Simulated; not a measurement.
# CuAs3 (built on the sites of a database entry of Sb3Au): phonon inputs changed, part 2 of 2

Wanted: the effect of changed and faulty phonon settings on CuAs3 (built on the sites of a database entry of Sb3Au).

DFT PBEsol, scalar-relativistic, plane waves, PAW.

So far, highest frequency on the path or at a solved wavevector (cm⁻¹): step 3 (the dispersion) 189.

The structure was built from a prototype and need not be the compound's stable phase.

## (5) Test: cold smearing 0.2 eV

The change under test: cold smearing 0.2 eV. Smearing changes how the states near the Fermi level or the gap screen a displacement.

Input file input.yaml:

```yaml
crystal:
  lattice:
    - [-2.5894909673, 2.5894909673, 2.5894909673]
    - [2.5894909673, -2.5894909673, 2.5894909673]
    - [2.5894909673, 2.5894909673, -2.5894909673]
  atoms:
    - { symbol: As, position: [0.0, 0.5, 0.5] }
    - { symbol: As, position: [0.5, 0.0, 0.5] }
    - { symbol: As, position: [0.5, 0.5, 0.0] }
    - { symbol: Cu, position: [0.0, 0.0, 0.0] }
kpoints:
  mp_grid: { grid: [10, 10, 10] }
hamiltonian:
  xc: pbesol
scf:
  occupations: { method: cold, width: 0.2 }
output:
  eigenvalues: true
phonons:
  method: dfpt
  qmesh: [2, 2, 2]
  temperatures: { t_max: 1000, t_step: 50 }
  qpath:
    path:
      - [[0.0, 0.0, 0.0], [0.5, -0.5, 0.5], [0.0, 0.0, 0.5], [0.0, 0.0, 0.0], [0.25, 0.25, 0.25], [0.5, -0.5, 0.5]]
      - [[0.25, 0.25, 0.25], [0.0, 0.0, 0.5]]
    npoints: 10
```

Started as:

```sh
> dft run input.yaml --threads 8 --pin off --max-ram 14336MiB --backend cpu --events-out ev --progress --plain --runs-dir out
```

Numbers of over 12 decimals in the logs are rounded to 6 here.

What it wrote:

```text
[...]
Crystal: 4 atoms, lattice volume = 69.455 Å³
Basis set: ecut = 420 eV, 1409 PW (Γ), exchange–correlation on 60×60×60 points (8 copies of the dense FFT grid, shifted against one another)
Bands: 39, of which v1, the nominal top of the filled ones, is band 32 counted from 1 (31 counted from 0)
Symmetry: 48 space group operations
k-points: 47 of 1000
[...]
SCF iter   1: F=—  HF=-21027.247984 eV  |F-HF|=—  |Δ(HF+E_count)|=         —  Δρ=7.34e-3  dr2=2.10e-2  ethr=1.77e-3  ⟨swp⟩=5.3  Hψ=6187  notcnv=0  defer=1
[...]
SCF iter  10: F=-21027.244182 eV  HF=-21027.244182 eV  |F-HF|=7.28e-12  |Δ(HF+E_count)|=  7.28e-12  S|Δr|=    0.00e0  Δρ=4.73e-8  dr2=2.32e-12  ethr=1.00e-12  ⟨swp⟩=8.3  Hψ=8988  notcnv=0
SCF 1 converged in 10 iterations: F = -21027.244182 eV  dr2 = 2.32e-12
[...]
SCF iter   3: F=-21027.244182 eV  HF=-21027.244182 eV  |F-HF|=1.46e-11  |Δ(HF+E_count)|=  3.64e-12  S|Δr|=    0.00e0  Δρ=4.75e-8  dr2=1.25e-12  ethr=1.00e-12  ⟨swp⟩=1.2  Hψ=3896  notcnv=0
SCF 2 converged in 3 iterations: F = -21027.244182 eV  dr2 = 1.25e-12
[...]
SCF converged after 10 iterations
[...]
Free energy (F): -21027.244182 eV
[...]
Internal energy: -21027.239390 eV  (E = F + TS)
E sigma→0 (E₀):  -21027.242584 eV
Entropy (-TS):   -0.004792 eV (-1.198 meV/atom)
Fermi energy:    12.728563 eV
[...]
--- Band table (eV; the first three rows and the last of 47) ---
  k-point 0: bands = [... 28 lower, 10.0789, 10.0789, 10.8332, 10.8332, 10.8332, 13.5684, 16.4718, 16.4718, ... 3 higher]
  k-point 1: bands = [... 28 lower, 9.7515, 9.8739, 10.5641, 10.7360, 11.3433, 14.1216, 16.7046, 16.7309, ... 3 higher]
  k-point 2: bands = [... 28 lower, 9.9099, 10.0502, 10.4996, 10.5718, 12.2814, 15.0925, 17.0218, 17.2409, ... 3 higher]
  k-point 46: bands = [... 28 lower, 9.9697, 9.9697, 12.7151, 12.7151, 12.7151, 15.1965, 20.1738, 20.1738, ... 3 higher]
[...]
ASR residual: 4.134e-5 → 0.000e0 eV/Å²; symmetrization residual: 2.011e-5 eV/Å²
  ASR residual per site (eV/Å²): 4.13e-5 4.13e-5 4.13e-5 1.15e-5
[...]
--- Phonons (arbitrary-q DFPT): 3 irreducible q on the 2×2×2 mesh ---
[...]
interpolated dispersion: 62 rows × 12 modes
[...]
```

Run time: 1.7 min. Hardware: 8 threads of Arm Neoverse V2, shared host; peak memory 2.1 GiB.

This step gave:

```yaml
sum_rule_residual_before_enforcement: 4.13e-5 eV/Å²
lowest_frequency_on_the_path: -96.43 cm⁻¹
highest_frequency_on_the_path_or_at_a_solved_wavevector: 188.4 cm⁻¹
highest_optical_mode_at_the_zone_centre_no_lo_to_term: 149.5 cm⁻¹
lowest_optical_zone_centre_mode: -56.53 cm⁻¹
lowest_mode_on_the_q_mesh_acoustic_modes_at_gamma_apart: -96.43 cm⁻¹
```

Frequencies (cm⁻¹) solved at each irreducible wavevector; negative means imaginary. Frequencies by wavevector, by row:

| q in reciprocal lattice units | star | mode 1 | mode 2 | mode 3 | mode 4 | mode 10 | mode 11 | mode 12 |
| --- | --- | --- | --- | --- | --- | --- | --- | --- |
| 0 0 0 | 1 | -56.5 | -56.5 | -56.5 | 0 | 149.5 | 149.5 | 149.5 |
| 0 0 -0.5 | 6 | -96.4 | -45.4 | 62.8 | 81.3 | 175.6 | 178 | 182.2 |
| -0.5 -0.5 -0.5 | 1 | 5.7 | 5.7 | 5.7 | 43.2 | 159.8 | 159.8 | 159.8 |

Patterns of degenerate modes are one choice out of their space. The modes at Γ (shares of kinetic energy by element, %) (negative means imaginary):

| mode | frequency (cm⁻¹) | symmetry | As % | Cu % |
| --- | --- | --- | --- | --- |
| 1 | -56.5 | T2u | 100 | 0 |
| 2 | -56.5 | T2u | 100 | 0 |
| 3 | -56.5 | T2u | 100 | 0 |
| 4 | 0.0 | acoustic | 78 | 22 |
| 5 | 0.0 | acoustic | 78 | 22 |
| 6 | 0.0 | acoustic | 78 | 22 |
| 7 | 91.3 | T1u | 89 | 11 |
| 8 | 91.3 | T1u | 89 | 11 |
| 9 | 91.3 | T1u | 89 | 11 |
| 10 | 149.5 | T1u | 33 | 67 |
| 11 | 149.5 | T1u | 33 | 67 |
| 12 | 149.5 | T1u | 33 | 67 |

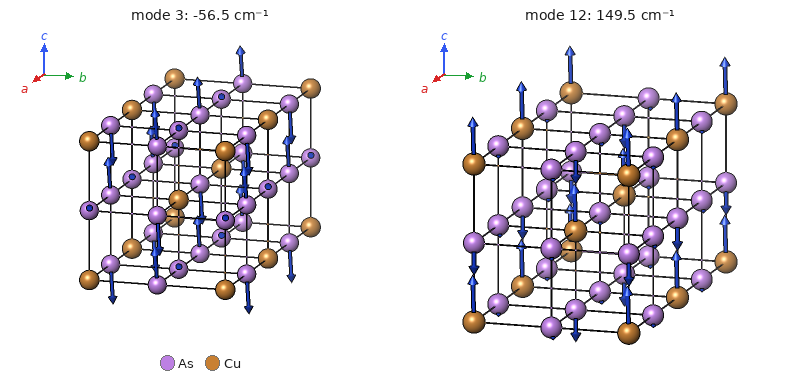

Displacement patterns of modes 3 and 12 at Γ; arrows are exaggerated. 2×1×1 conventional cells are drawn. Some periodic images of atoms are drawn too.

With cold smearing 0.2 eV the modes on the same q mesh, paired by rank, move by up to 29.0 cm⁻¹.

## (6) What came out

| Quantity | Value |
| --- | --- |
| highest optical mode at the zone centre (no LO-TO term), base | 150 cm⁻¹ |
| lowest optical zone-centre mode, base | -51.0 cm⁻¹ |
| highest optical mode at the zone centre (no LO-TO term), cold smearing 0.2 eV | 149 cm⁻¹ |
| lowest optical zone-centre mode, cold smearing 0.2 eV | -56.5 cm⁻¹ |

What this shows: Of the tests that ran, the largest move (156.0 cm⁻¹) comes with the unrelaxed cell. With the unrelaxed cell the modes on the same q mesh, paired by rank, move by up to 156.0 cm⁻¹, and the result is not to be trusted. With cold smearing 0.2 eV the modes on the same q mesh, paired by rank, move by up to 29.0 cm⁻¹. The base run itself has imaginary modes: it ran to its end, but the structure is not a minimum. The q mesh stands for a supercell only 9.0 Å across, so branches between the solved wavevectors are rough. With no gap, or one that is small against the smearing, the frequencies hang on the k mesh and the smearing, most of all near Kohn anomalies. The starting cell was built on a prototype and not taken from a measurement, so the phase need not exist. These are harmonic frequencies at zero temperature: anharmonic shifts, linewidths and thermal expansion are left out.

[Logs are printed without paths, hosts, clocks, repeated set-up lines and the standing remarks that a program may print on its own settings, such as how far it seeks lower states.]

[Hosts, paths, dates, database ids (printed as entryN), source tags and the programs' standing remarks are cut or masked in the printed files.]
